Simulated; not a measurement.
## Single-point calculation, with input and output: AcC

System: AcC (F-43m, 2 atoms in the cell).
Method: DFT PBEsol, scalar-relativistic, plane waves, PAW, no spin polarisation.

The structure was built on a prototype by a generator; it need not be a known phase. It belongs to a series of runs on one base structure; here: volume 31.292 Å³/atom. Figures and captions count atoms from 1; the log counts them from 0 in places.

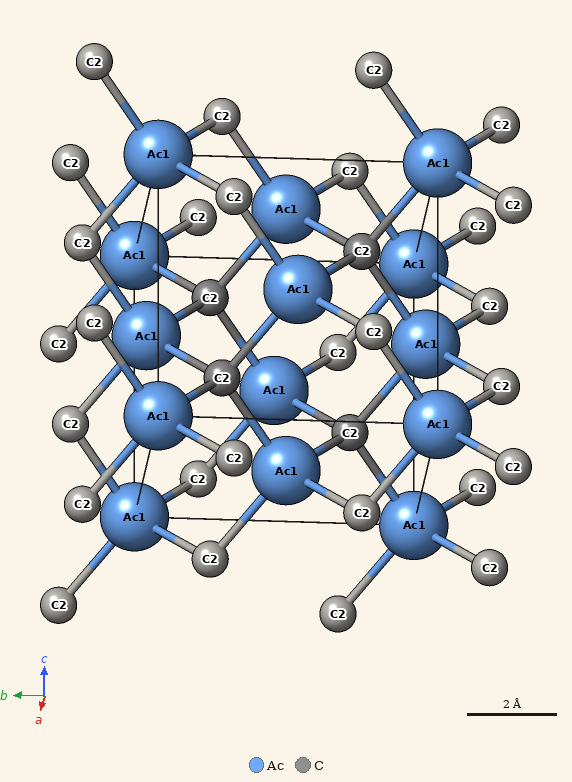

Fig. 1: The structure (ball-and-stick view of the cell 4 times as large as that of the calculation, set on its symmetry axes, seen at an oblique angle; neighbours outside the cell are drawn fainter; atoms are numbered from 1 in the order of the input). Near neighbours in the crystal (not all of them lie inside the picture): Ac has 4 C at 2.73 Å; C has 4 Ac at 2.73 Å.

The input:
```yaml
crystal:
  lattice:
    - [0.0, 3.1512089153, 3.1512089153]
    - [3.1512089153, 0.0, 3.1512089153]
    - [3.1512089153, 3.1512089153, 0.0]
  atoms:
    - { symbol: Ac, position: [0.0, 0.0, 0.0] }
    - { symbol: C, position: [0.25, 0.25, 0.25] }
basis:
  ecutwfc: 600
  ecutrho_ratio: 5
kpoints:
  mp_grid: { grid: [6, 6, 6] }
hamiltonian:
  xc: pbesol
scf:
  occupations: { method: gaussian, width: 0.05 }
output:
  forces: true
  stress: true
  eigenvalues: true
```

Hardware: 4 threads of Arm Neoverse V2, 24 GiB of memory available, shared host.

Command:
```bash
dft run input.yaml --threads 4 --pin off --max-ram 4096MiB --backend cpu --events-out ev --progress --plain --runs-dir out
```

Output:
```
Engine: dft, aarch64-unknown-linux-gnu
Pseudopotentials: kind: paw
Pseudopotential: Ac, paw, valence charge 21, recommended cutoff 590 eV (normal), Ac.paw
Pseudopotential: C, paw, valence charge 4, recommended cutoff 420 eV (normal), C.paw
Functional definition: PBEsol
  exchange = pbesol_x
  correlation = pbesol_c
Crystal: 2 atoms, lattice volume = 62.584 Å³
Basis set: ecut = 600 eV, 2085 PW (Γ), exchange–correlation on 80×80×80 points (8 copies of the dense FFT grid, shifted against one another)
Bands: 17, of which v1, the nominal top of the filled ones, is band 13 counted from 1 (12 counted from 0)
Symmetry: 24 space group operations
Space group: F-43m (ITA 216), of the structure as read, at distance tolerance 4.0e-5 Å
k-points: 16 of 216 (time reversal used)
Non-local potential: Ac, projectors of the file, l = 0: 3, l = 1: 3, l = 2: 3, l = 3: 3
Non-local potential: C, projectors of the file, l = 0: 2, l = 1: 2, l = 2: 1
PAW form: soft (Blöchl's): semilocal exchange-correlation on the pseudo side does not see the compensation charge
PAW frozen core: Ac, regenerated for the run's functional, and the local potential with it (the file was generated under x = pbe(κ = 0.804, μ = 0.2195149727645171), c = pbe(β = 0.06672455060314922))
PAW frozen core: C, regenerated for the run's functional, and the local potential with it (the file was generated under x = pbe(κ = 0.804, μ = 0.2195149727645171), c = pbe(β = 0.06672455060314922))
PAW one-centre angular grid: Ac, 590 points (default); XC on 64 Gauss nodes
PAW one-centre angular grid: C, 110 points (default); XC on 64 Gauss nodes
Initial density: superposition of atomic densities (chi_scale 0.1, normalization cell, long waves kept (reshape's long-wave potential 0.00 eV rms))
Initial wavefunctions: pseudopotential atomic-orbital guess
Functional: x = pbesol(κ = 0.804, μ = 0.12345679012345678), c = pbesol(β = 0.046)
SCF iter   1: F=—  HF=-16103.714442 eV  |F-HF|=—  |Δ(HF+E_count)|=         —  Δρ=3.57e-2  dr2=1.89e0  ethr=3.10e-3  ⟨swp⟩=10.8  Hψ=2053  notcnv=0
preconditioner: auto → Kerker (q_TF=auto, 2.341 Å⁻¹)  [metal: Δε(μ)=0.029 eV  Ē_g=11.625 eV  σ=0.050 eV  W_gap=0.31  n_scr=14 (ndim 8)  ℏωp=16.9 eV  f_vac=0.000  D(μ)=3.99/eV (n_scr^D=50)]
SCF iter   2: F=—  HF=-16103.399632 eV  |F-HF|=—  |Δ(HF+E_count)|=   3.15e-1  Δρ=1.85e-2  dr2=4.38e-1  ethr=3.10e-3  ⟨swp⟩=2.1  Hψ=490  notcnv=0
SCF iter   3: F=—  HF=-16103.314495 eV  |F-HF|=—  |Δ(HF+E_count)|=   8.51e-2  Δρ=8.64e-3  dr2=1.11e-1  ethr=1.75e-3  ⟨swp⟩=2.0  Hψ=335  notcnv=0  defer=3
SCF iter   4: F=—  HF=-16103.292868 eV  |F-HF|=—  |Δ(HF+E_count)|=   2.16e-2  Δρ=2.08e-3  dr2=3.28e-3  ethr=4.46e-4  ⟨swp⟩=3.5  Hψ=435  notcnv=0  defer=3
SCF iter   5: F=—  HF=-16103.295021 eV  |F-HF|=—  |Δ(HF+E_count)|=   2.15e-3  Δρ=4.00e-4  dr2=1.06e-4  ethr=1.31e-5  ⟨swp⟩=2.1  Hψ=399  notcnv=0  defer=3
SCF iter   6: F=—  HF=-16103.295135 eV  |F-HF|=—  |Δ(HF+E_count)|=   1.14e-4  Δρ=9.56e-5  dr2=6.75e-6  ethr=4.25e-7  ⟨swp⟩=2.1  Hψ=373  notcnv=0  defer=3
SCF iter   7: F=—  HF=-16103.295138 eV  |F-HF|=—  |Δ(HF+E_count)|=   3.27e-6  Δρ=2.78e-5  dr2=1.16e-6  ethr=2.70e-8  ⟨swp⟩=2.1  Hψ=325  notcnv=0  defer=3
SCF iter   8: F=—  HF=-16103.295138 eV  |F-HF|=—  |Δ(HF+E_count)|=   3.17e-7  Δρ=1.01e-5  dr2=1.22e-7  ethr=4.64e-9  ⟨swp⟩=2.0  Hψ=300  notcnv=0  defer=3
SCF iter   9: F=-16103.295138 eV  HF=-16103.295138 eV  |F-HF|=2.56e-9  |Δ(HF+E_count)|=   4.25e-8  Δρ=1.77e-6  dr2=1.81e-9  ethr=4.00e-10  ⟨swp⟩=7.8  Hψ=1394  notcnv=0
SCF 1 converged in 9 iterations: F = -16103.295138 eV  dr2 = 1.81e-9
  greatest PAW one-centre occupation: 0.994 electrons in one spin orbital (limit 2), on the Ac atom at site 0 (counted from 0), in its partial waves of l = 2
SCF converged after 9 iterations
Free energy (F): -16103.295138 eV
Harris-Foulkes:  -16103.295138 eV  (|F-HF|=2.56e-9)
Internal energy: -16103.290337 eV  (E = F + TS)
E sigma→0 (E₀):  -16103.292738 eV
Entropy (-TS):   -0.004801 eV (-2.401 meV/atom)
Fermi energy:    8.375247 eV
--- Per-component energies (eV) ---
  E_band       = -695.140012
  E_kinetic    = 474.951818
  E_local      = -3811.813138  (includes V_loc(G=0)·N_el)
  E_nonlocal   = 661.045809
  E_hartree    = 1350.695975
  E_xc         = -657.743536
  E_vxc        = -278.215860  (∫ρ·V_xc dr)
  E_paw        = -11573.147601  (= ΣΔE_a)
  E_vpaw       = -442.501138  (= ΣTr[D̂ρ^β])
  E_aug_tail   = 0.000650  (compensation charges beyond the density's cutoff)
  E_ewald      = -2547.539223
  E_core_change = 0.258909  (= ΣΔE_core)
  E_smearing   = -0.004801  (= −TS)
  E_closure    = 0.000000  (closes the sum)
  Σ components = -16103.295138   (vs F -16103.295138, Δ=0.00e0)
--- Forces (eV/Å), atoms counted from 1 ---
  atom   1  Ac     0.00000000     0.00000000     0.00000000
  atom   2  C     -0.00000000     0.00000000    -0.00000000
  max |Σ_I F_I| component: 3.42e-16 eV/Å
--- Stress (GPa, compression-positive) ---
       -8.062564       0.000000      -0.000000
        0.000000      -8.062564       0.000000
       -0.000000       0.000000      -8.062564
  P = ⅓ Tr σ = -8.0626 GPa (-80.626 kbar)
--- Band table (eV; the first three rows and the last of 16) ---
  k-point 0: bands = ["-64.9428", "-64.9428", "-64.9347", "-64.9347", "-64.9347", "-25.8003", "-5.3247", "-5.3247", "-5.3247", "-0.0128", "7.3416", "7.3416", "7.3416", "9.0611", "12.7194", "12.7194", "13.3029"]
  k-point 1: bands = ["-64.9428", "-64.9428", "-64.9347", "-64.9347", "-64.9347", "-25.7941", "-5.5427", "-5.3482", "-5.3482", "0.2608", "7.0433", "7.4771", "7.4771", "9.9910", "12.1937", "12.1937", "13.0731"]
  k-point 2: bands = ["-64.9428", "-64.9428", "-64.9347", "-64.9347", "-64.9347", "-25.7816", "-5.9216", "-5.3944", "-5.3944", "0.6852", "7.2656", "7.7052", "7.7052", "10.9521", "12.1708", "12.1708", "12.9294"]
  k-point 15: bands = ["-64.9428", "-64.9427", "-64.9347", "-64.9347", "-64.9346", "-25.7671", "-6.0223", "-5.6602", "-5.5674", "1.2159", "6.9483", "8.1808", "8.7988", "10.1582", "11.8040", "13.4569", "13.5661"]
```

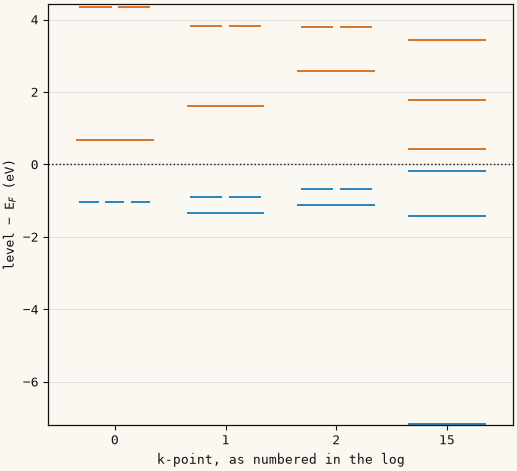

Fig. 2: Kohn–Sham levels near the Fermi level (dotted) at the few k-points that the log prints; levels within 0.02 eV of each other stand side by side. The system is metallic on the full mesh.

Key numbers:

```csv
quantity,value
outcome,converged
space group (tolerance 0.01 Å),F-43m (216)
electrons treated,25
free energy,−16103.2951 eV
Fermi energy,8.375 eV
gap on the k-point mesh,none (metallic)
pressure,−8.06 GPa
largest force (length of the vector),under 0.001 eV/Å
wall time,1.3 s (CPU time 4.4 s)
peak memory,0.46 GiB
```

Notes:

Spin–orbit coupling is left out, which matters for Ac. The cell is under a tension of 8.1 GPa at this level, so it is not at its equilibrium volume.
